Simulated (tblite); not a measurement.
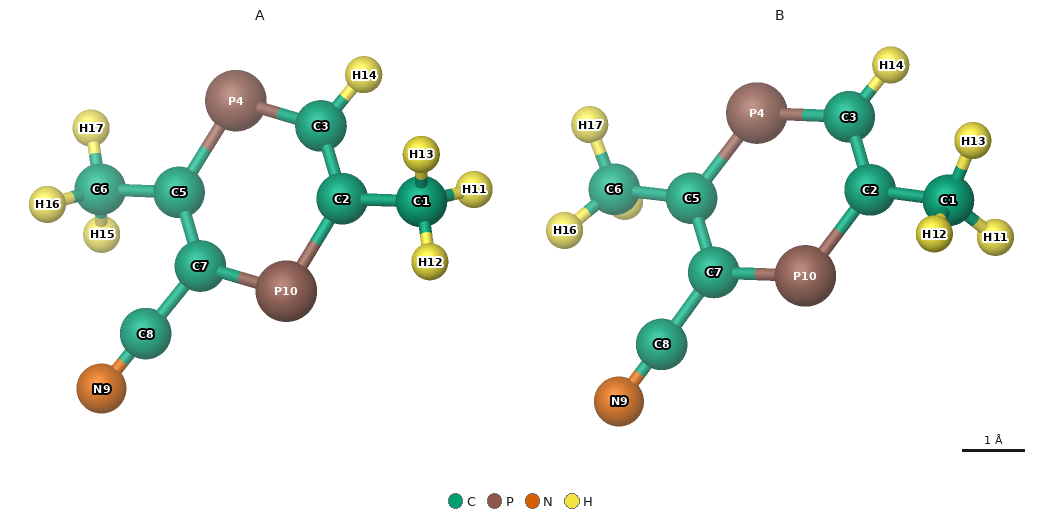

Two geometries of C₇H₇NP₂, drawn at one scale. One is the start of a relaxation, the other its converged end. A ball-and-stick model, seen at a tilt.

The calculation used GFN2-xTB geometry optimisation, gas phase in tblite. 

Which of the two is the end point?

Answer. Structure A is the relaxed one. The atom that moves furthest after the best rigid fit is H11 (0.79 Å). Largest moves by element: H 0.79 Å, P 0.29 Å, N 0.21 Å, C 0.20 Å. Some distances before and after: P4–P10 3.046 → 3.556 Å, C1–H12 1.131 → 1.089 Å, C6–H17 1.121 → 1.089 Å, C7–C8 1.442 → 1.415 Å. Bond angles that change, for instance: C3–P4–C5 123.1° → 103.4°, C2–C3–P4 117.7° → 130.8°, C5–C7–P10 118.2° → 130.5°. Groups turn about C1–C2 by about 45°, C5–C6 by about 30°. The energy falls by 33.0 kcal/mol in 142 geometry steps. The run took 1.9 s on 1 thread of Intel(R) Xeon(R) Platinum 8488C (shared host).
